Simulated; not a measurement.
# SrHfO3 (model cell, started as cubic perovskite with Hf in the octahedra): a soft mode frozen in, part 2 of 3

Aim: this structure of SrHfO3 (model cell, started as cubic perovskite with Hf in the octahedra) is to be tested for unstable modes, and one is followed downhill.

DFT PBEsol, scalar-relativistic, plane waves, PAW; PAW set soft_1.

So far, highest frequency on the path or at a solved wavevector (cm⁻¹): step 2 (phonons on a q mesh) 866. Also lowest frequency on the path (cm⁻¹): step 2 -176.

The structure was built from a prototype and need not be the compound's stable phase.

### 4. The mode frozen in, largest atomic shift 0.45 Å

The atoms are moved along the unstable eigenvector, the largest shift by 0.45 Å, with the cell fixed.

input.yaml

```yaml
crystal:
  lattice:
    - [0.0, -4.1062890954, -4.1062890954]
    - [0.0, -4.1062890954, 4.1062890954]
    - [-8.2125781908, -4.1062890954, 0.0]
  atoms:
    - { symbol: Sr, position: [0.75, 0.75, 0.5] }
    - { symbol: Sr, position: [0.25, 0.25, 0.5] }
    - { symbol: Sr, position: [0.5, 0.5, 0.0] }
    - { symbol: Sr, position: [0.0, 0.0, 0.0] }
    - { symbol: Hf, position: [0.375, 0.875, 0.25] }
    - { symbol: Hf, position: [0.875, 0.375, 0.25] }
    - { symbol: Hf, position: [0.125, 0.625, 0.75] }
    - { symbol: Hf, position: [0.625, 0.125, 0.75] }
    - { symbol: O, position: [0.5702060011, 0.5702060011, 0.25] }
    - { symbol: O, position: [0.1797939989, 0.1797939989, 0.25] }
    - { symbol: O, position: [0.4297939989, 0.4297939989, 0.75] }
    - { symbol: O, position: [0.8202060011, 0.8202060011, 0.75] }
    - { symbol: O, position: [0.6797939989, 0.0702060011, 0.25] }
    - { symbol: O, position: [0.0702060011, 0.6797939989, 0.25] }
    - { symbol: O, position: [0.3202060011, 0.9297939989, 0.75] }
    - { symbol: O, position: [0.9297939989, 0.3202060011, 0.75] }
    - { symbol: O, position: [0.25, 0.75, 0.5] }
    - { symbol: O, position: [0.75, 0.25, 0.5] }
    - { symbol: O, position: [0.0, 0.5, 0.0] }
    - { symbol: O, position: [0.5, 0.0, 0.0] }
kpoints:
  mp_grid: { grid: [4, 4, 4] }
hamiltonian:
  xc: pbesol
  pseudopotentials: { kind: paw, paw: { folder: soft_1 }, xc_functional: pbe }
scf:
  occupations: { method: gaussian, width: 0.02 }
output:
  forces: true
  stress: true
  eigenvalues: true
```

Launch:

```bash
> dft run input.yaml --threads 4 --pin off --max-ram 16384MiB --backend cpu --events-out ev --progress --plain --runs-dir out
```

Numbers of over 12 decimals in the logs are rounded to 6 here.

Output:

```text
[...]
Crystal: 20 atoms, lattice volume = 276.955 Å³
Basis set: ecut = 420 eV, 5419 PW (Γ), exchange–correlation on 80×80×128 points (8 copies of the dense FFT grid, shifted against one another)
Bands: 130, of which v1, the nominal top of the filled ones, is band 108 counted from 1 (107 counted from 0)
Symmetry: 16 space group operations
[...]
k-points: 13 of 64
[...]
k-point 0: bands = [... 104 lower, 9.8813, 9.9848, 10.0156, 10.0156, 13.9533, 13.9533, 14.3452, 14.7640, ... 13 higher]
  k-point 1: bands = [... 104 lower, 9.9443, 9.9443, 9.9934, 9.9934, 14.2959, 14.2959, 14.3956, 14.6890, ... 13 higher]
  k-point 2: bands = [... 104 lower, 9.9546, 9.9546, 10.1053, 10.1053, 14.5188, 14.5422, 14.9518, 14.9518, ... 13 higher]
  k-point 12: bands = [... 104 lower, 9.6389, 9.6389, 9.9469, 9.9469, 14.7821, 14.7821, 15.9718, 15.9718, ... 13 higher]
[key lines of the parts left out:]
SCF converged after 11 iterations
Free energy (F): -83131.669647 eV
Fermi energy:    12.029286 eV
P = ⅓ Tr σ = -3.3210 GPa (-33.210 kbar)
```

It took 10 s on 4 threads of Arm Neoverse V1, shared host; peak memory 1.2 GiB.

Numbers from this step:

* pressure: -3.321 GPa
* gap on the k-mesh: 3.848 eV
* energy from the undistorted cell: -27.42 meV/atom

The energy, extrapolated to zero smearing, is -27.42 meV/atom against the undistorted cell.

The run ends at a pressure of -3.32 GPa, with forces up to 0.11 eV/Å.

### 5. Energy along the mode, all amplitudes (two of the runs are shown above)

An imaginary frequency means negative curvature, so the energy should fall and then rise again as anharmonic terms take over.

Numbers from this step:

```yaml
depth_at_the_lowest_point_sampled: 27.42 meV/atom
largest_atomic_shift_at_that_point: 0.45 Å
```

The energy from the parent by largest atomic shift:

```csv
largest atomic shift (Å),energy from the parent (meV/atom)
0.000,0
0.040,-0.539
0.080,-2.12
0.140,-6.21
0.220,-13.8
0.320,-23.6
0.450,-27.4
0.600,-0.547
```

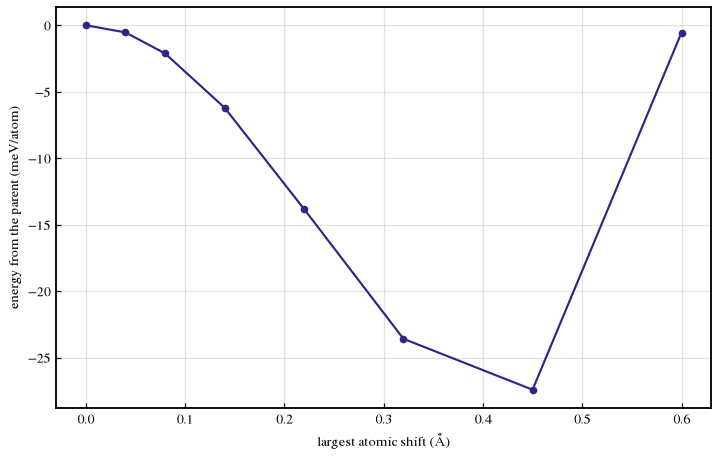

Energy from the parent, plotted against largest atomic shift.

Displacement at unit largest shift by atom:

| atom | x (Å) | y (Å) | z (Å) | size |
| --- | --- | --- | --- | --- |
| Sr1 | 0.00 | 0.00 | 0.00 | 0.00 |
| Sr2 | 0.00 | 0.00 | 0.00 | 0.00 |
| Sr3 | 0.00 | 0.00 | 0.00 | 0.00 |
| Sr4 | 0.00 | 0.00 | 0.00 | 0.00 |
| Hf5 | 0.00 | 0.00 | 0.00 | 0.00 |
| Hf6 | 0.00 | 0.00 | 0.00 | 0.00 |
| Hf7 | 0.00 | 0.00 | 0.00 | 0.00 |
| Hf8 | 0.00 | 0.00 | 0.00 | 0.00 |
| O9 | 0.00 | 1.00 | 0.00 | 1.00 |
| O10 | 0.00 | -1.00 | 0.00 | 1.00 |
| O11 | 0.00 | -1.00 | 0.00 | 1.00 |
| O12 | 0.00 | 1.00 | 0.00 | 1.00 |
| O13 | 0.00 | 0.00 | -1.00 | 1.00 |
| O14 | 0.00 | 0.00 | 1.00 | 1.00 |
| O15 | 0.00 | 0.00 | 1.00 | 1.00 |
| O16 | 0.00 | 0.00 | -1.00 | 1.00 |
| O17 | 0.00 | 0.00 | 0.00 | 0.00 |
| O18 | 0.00 | 0.00 | 0.00 | 0.00 |
| O19 | 0.00 | 0.00 | 0.00 | 0.00 |
| O20 | 0.00 | 0.00 | 0.00 | 0.00 |

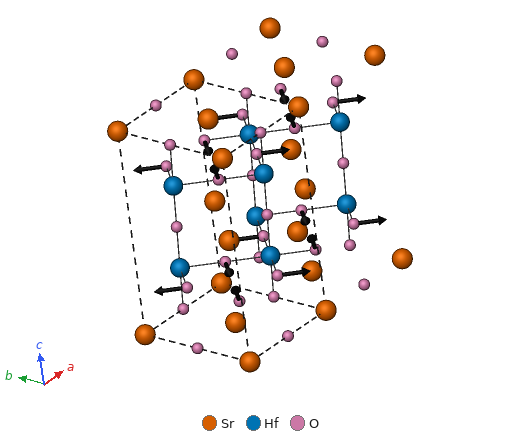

Displacement at unit largest shift as arrows, the longest 1 Å. 2×1×1 cells are drawn. Some periodic images of atoms are drawn too.

The lowest of the steps tried is at 0.45 Å, 27.4 meV/atom below the parent; the bottom of the well need not coincide with a step.

### 6. Relaxing from the distorted cell

Starting from the lowest point found, all atoms and the cell are let go, so that strain and other modes of the same symmetry can join in.

input.yaml: that of step 4 with these lines changed.

```diff
@@ -32,3 +32,3 @@
 scf:
-  occupations: { method: gaussian, width: 0.02 }
+  occupations: { method: fixed }
 output:
@@ -37 +37,10 @@
   eigenvalues: true
+  write_density: true
+  write_potential: true
+  elf: true
+  volumetric_format: npy
+relax:
+  adjacent_minimum: "off"
+  f_tol: 0.002
+  max_steps: 120
+  cell: { stress_tol: 0.03 }
```

Output:

```text
[...]
Crystal: 20 atoms, lattice volume = 276.955 Å³
Basis set: ecut = 420 eV, 5419 PW (Γ), exchange–correlation on 80×80×128 points (8 copies of the dense FFT grid, shifted against one another)
Bands: 130, of which v1, the nominal top of the filled ones, is band 108 counted from 1 (107 counted from 0)
Symmetry: 16 space group operations
[...]
k-points: 13 of 64
[...]
SCF iter   1: F=—  HF=-83136.528693 eV  |F-HF|=—  |Δ(HF+E_count)|=         —  Δρ=9.24e-2  dr2=1.89e1  ethr=3.10e-3  ⟨swp⟩=5.1  Hψ=5675  notcnv=0  defer=235
[...]
SCF iter  11: F=-83131.669647 eV  HF=-83131.669647 eV  |F-HF|=4.51e-9  |Δ(HF+E_count)|=   6.54e-8  Δρ=2.49e-6  dr2=1.72e-8  ethr=4.63e-11  ⟨swp⟩=23.8  Hψ=17482  notcnv=0
SCF 1 converged in 11 iterations: F = -83131.669647 eV  dr2 = 1.72e-8
[...]
relax step   1: F+E_penalty+E_count = -83131.66964707 eV  Δ(F+E_penalty+E_count) = +0.000e0 eV  max|allowed force component| = 1.076e-1 eV/Å  Δτ_max = 0.0000 Å  P = -3.321 GPa  Ω = 276.955 Å³  (11 SCF iters, dr2 threshold 1.00e-7 eV, accepted)
Crystal: 20 atoms, lattice volume = 267.894 Å³
Basis set: ecut = 420 eV, 5235 PW (Γ), exchange–correlation on 80×80×128 points (8 copies of the dense FFT grid, shifted against one another)
[...]
iter 1 solved again at ethr=1.82e-5 eV; its pass at ethr=3.10e-3 eV (dr2=3.94e-2 eV) is discarded
[...]
SCF iter   7: F=-83131.808722 eV  HF=-83131.808722 eV  |F-HF|=4.84e-8  |Δ(HF+E_count)|=   2.89e-7  Δρ=1.62e-5  dr2=6.01e-7  ethr=6.68e-10  ⟨swp⟩=12.5  Hψ=16927  notcnv=0
SCF 2 converged in 7 iterations: F = -83131.808722 eV  dr2 = 6.01e-7
[...]
relax step   2: F+E_penalty+E_count = -83131.80872160 eV  Δ(F+E_penalty+E_count) = -1.391e-1 eV  max|allowed force component| = 4.515e-2 eV/Å  Δτ_max = 0.0187 Å  P = +1.870 GPa  Ω = 267.894 Å³  energy of the carried Pulay correction = +2.164e-2 eV  (7 SCF iters, dr2 threshold 2.00e-6 eV, accepted)
Crystal: 20 atoms, lattice volume = 270.595 Å³
Basis set: ecut = 420 eV, 5315 PW (Γ), exchange–correlation on 80×80×128 points (8 copies of the dense FFT grid, shifted against one another)
[...]
SCF iter   6: F=-83131.820361 eV  HF=-83131.820361 eV  |F-HF|=2.88e-8  |Δ(HF+E_count)|=   2.73e-6  Δρ=9.04e-6  dr2=1.93e-7  ethr=9.26e-10  ⟨swp⟩=20.1  Hψ=21035  notcnv=0
SCF 3 converged in 6 iterations: F = -83131.820361 eV  dr2 = 1.93e-7
relax step   3: F+E_penalty+E_count = -83131.82036076 eV  Δ(F+E_penalty+E_count) = -1.164e-2 eV  max|allowed force component| = 1.281e-2 eV/Å  Δτ_max = 0.0042 Å  P = +0.079 GPa  Ω = 270.595 Å³  energy of the carried Pulay correction = +1.511e-2 eV  (6 SCF iters, dr2 threshold 2.00e-6 eV, accepted)
[...]
relax step   4: F+E_penalty+E_count = -83131.81926424 eV  Δ(F+E_penalty+E_count) = +1.097e-3 eV  max|allowed force component| = 2.900e-2 eV/Å  Δτ_max = 0.0122 Å  P = +0.202 GPa  Ω = 270.677 Å³  energy of the carried Pulay correction = +1.492e-2 eV  (6 SCF iters, dr2 threshold 3.62e-7 eV, rejected (line search))
[...]
relax step   5: F+E_penalty+E_count = -83131.82048276 eV  Δ(F+E_penalty+E_count) = -1.220e-4 eV  max|allowed force component| = 4.081e-3 eV/Å  Δτ_max = 0.0026 Å  P = +0.001 GPa  Ω = 270.745 Å³  energy of the carried Pulay correction = +1.475e-2 eV  (10 SCF iters, accepted)
[...]
relax step   6: F+E_penalty+E_count = -83131.82049692 eV  Δ(F+E_penalty+E_count) = -1.416e-5 eV  max|allowed force component| = 6.312e-4 eV/Å  Δτ_max = 0.0002 Å  P = +0.000 GPa  Ω = 270.740 Å³  energy of the carried Pulay correction = +1.476e-2 eV  (5 SCF iters, dr2 threshold 1.04e-9 eV, accepted)
[...]
relax step   7: F+E_penalty+E_count = -83131.80898161 eV  Δ(F+E_penalty+E_count) = +1.152e-2 eV  max|allowed force component| = 6.863e-4 eV/Å  Δτ_max = 0.0000 Å  P = -0.087 GPa  Ω = 270.740 Å³  stress off target by 1.26e-1 GPa  SCF on the basis re-selected at this cell (its energy is not comparable with the rows above)  (7 SCF iters)
[...]
relax step   8: F+E_penalty+E_count = -83131.80944468 eV  Δ(F+E_penalty+E_count) = -4.631e-4 eV  max|allowed force component| = 1.338e-4 eV/Å  Δτ_max = 0.0010 Å  P = -0.001 GPa  Ω = 270.578 Å³  energy of the carried Pulay correction = +3.827e-4 eV  (5 SCF iters, dr2 threshold 3.96e-8 eV, accepted)
[...]
SCF iter   1: F=—  HF=-83131.809157 eV  |F-HF|=—  |Δ(HF+E_count)|=         —  Δρ=7.88e-6  dr2=7.36e-8  ethr=4.44e-7  ⟨swp⟩=4.0  Hψ=10627  notcnv=0  defer=259
eigensolver tolerance schedule: the retry pair's looser diagonalisation over-reported the residual by 13049.49 of it (diagonalisation noise at an unbounded share of the residual, at the tolerance the schedule requests for it); recorded, not acted on — ethr = c·dr2/N_el stays at c = 1.0e-1
[...]
SCF iter   2: F=—  HF=-83131.809098 eV  |F-HF|=—  |Δ(HF+E_count)|=   5.93e-5  Δρ=3.35e-6  dr2=1.78e-8  ethr=3.41e-11  ⟨swp⟩=4.1  Hψ=4967  notcnv=0  defer=258
[...]
SCF iter   5: F=-83131.809098 eV  HF=-83131.809098 eV  |F-HF|=1.46e-11  |Δ(HF+E_count)|=  1.46e-11  Δρ=1.53e-7  dr2=3.77e-11  ethr=1.00e-12  ⟨swp⟩=20.6  Hψ=14755  notcnv=0
SCF 9 converged in 5 iterations: F = -83131.809098 eV  dr2 = 3.77e-11
relax step   9: F+E_penalty+E_count = -83131.80909770 eV  Δ(F+E_penalty+E_count) = +3.470e-4 eV  max|allowed force component| = 1.381e-4 eV/Å  Δτ_max = 0.0000 Å  P = -0.002 GPa  Ω = 270.578 Å³  stress off target by 3.91e-3 GPa  SCF on the basis re-selected at this cell (its energy is not comparable with the rows above)  (5 SCF iters)
[...]
SCF converged after 5 iterations
Free energy (F): -83131.809098 eV
[...]
Internal energy: -83131.809098 eV  (E = F + TS)
E sigma→0 (E₀):  -83131.809098 eV
Fermi energy:    10.404914 eV
[...]
--- Forces (eV/Å), atoms counted from 1 ---
  atom   1  Sr     0.00000000     0.00000000     0.00000000
  atom   2  Sr    -0.00000000    -0.00000000    -0.00000000
  atom   3  Sr     0.00000000    -0.00000000    -0.00000000
  atom   4  Sr     0.00000000     0.00000000    -0.00000000
  atom   5  Hf     0.00001428    -0.00000000     0.00000000
  atom   6  Hf     0.00001428     0.00000000     0.00000000
  atom   7  Hf    -0.00001428    -0.00000000    -0.00000000
  atom   8  Hf    -0.00001428     0.00000000     0.00000000
  atom   9  O     -0.00005434     0.00013812     0.00000000
  atom  10  O     -0.00005434    -0.00013812    -0.00000000
  atom  11  O      0.00005434    -0.00013812    -0.00000000
  atom  12  O      0.00005434     0.00013812     0.00000000
  atom  13  O     -0.00005434     0.00000000    -0.00013812
  atom  14  O     -0.00005434     0.00000000     0.00013812
  atom  15  O      0.00005434     0.00000000     0.00013812
  atom  16  O      0.00005434     0.00000000    -0.00013812
  atom  17  O      0.00000000     0.00000000     0.00000000
  atom  18  O     -0.00000000    -0.00000000     0.00000000
  atom  19  O      0.00000000     0.00000000     0.00000000
  atom  20  O      0.00000000     0.00000000    -0.00000000
  max |Σ_I F_I| component: 4.36e-18 eV/Å
--- Stress (GPa, compression-positive) ---
        0.000538      -0.000000       0.000000
       -0.000000      -0.003907      -0.000000
        0.000000      -0.000000      -0.003907
  P = ⅓ Tr σ = -0.0024 GPa (-0.024 kbar)
--- Band table (eV; the first three rows and the last of 13) ---
  k-point 0: bands = [... 104 lower, 10.2728, 10.2962, 10.3938, 10.3938, 14.2753, 14.2753, 14.8284, 15.2269, ... 18 higher]
  k-point 1: bands = [... 104 lower, 10.2884, 10.2884, 10.3681, 10.3681, 14.6079, 14.6079, 14.8767, 15.1559, ... 18 higher]
  k-point 2: bands = [... 104 lower, 10.3409, 10.3409, 10.4049, 10.4049, 14.9961, 15.0148, 15.2486, 15.2486, ... 18 higher]
  k-point 12: bands = [... 104 lower, 10.0237, 10.0237, 10.2273, 10.2273, 15.1483, 15.1483, 16.4850, 16.4850, ... 18 higher]
--- Relaxed structure (7 steps of the walk, 6 accepted, 2 SCFs on fresh bases) ---
  F+E_penalty+E_count = -83131.80909770 eV   max|allowed force component| = 1.381e-4 eV/Å   (the final SCF, on the basis selected at the relaxed cell)
  cell:  # Å, volume = 270.5780 Å³
    - [0, -4.042637, -4.042637]
    - [0, -4.042637, 4.042637]
    - [-8.278145, -4.042637, 0]
  atoms:
    - { symbol: Sr, position: [0.75, 0.75, 0.500000] }
    - { symbol: Sr, position: [0.25, 0.25, 0.500000] }
    - { symbol: Sr, position: [0.5, 0.5, 0] }
    - { symbol: Sr, position: [0, 0, 0] }
    - { symbol: Hf, position: [0.374828, 0.874828, 0.250345] }
    - { symbol: Hf, position: [0.874828, 0.374828, 0.250345] }
    - { symbol: Hf, position: [0.125172, 0.625172, 0.749655] }
    - { symbol: Hf, position: [0.625172, 0.125172, 0.749655] }
    - { symbol: O, position: [0.568425, 0.568425, 0.250502] }
    - { symbol: O, position: [0.181074, 0.181074, 0.250502] }
    - { symbol: O, position: [0.431575, 0.431575, 0.749498] }
    - { symbol: O, position: [0.818926, 0.818926, 0.749498] }
    - { symbol: O, position: [0.681074, 0.068425, 0.250502] }
    - { symbol: O, position: [0.068425, 0.681074, 0.250502] }
    - { symbol: O, position: [0.318926, 0.931575, 0.749498] }
    - { symbol: O, position: [0.931575, 0.318926, 0.749498] }
    - { symbol: O, position: [0.250000, 0.750000, 0.500000] }
    - { symbol: O, position: [0.750000, 0.250000, 0.500000] }
    - { symbol: O, position: [0.0, 0.5, 0] }
    - { symbol: O, position: [0.5, 0.0, 0] }
```

Elapsed: 1.7 min, on 4 threads; peak memory 1.2 GiB; 6.6 min of CPU time.

[end of part 2 of 3]

[Logs are printed without paths, hosts, clocks, repeated set-up lines and the standing remarks that a program may print on its own settings, such as how far it seeks lower states.]

[Hosts, paths, dates, database ids (printed as entryN), source tags and the programs' standing remarks are cut or masked in the printed files.]
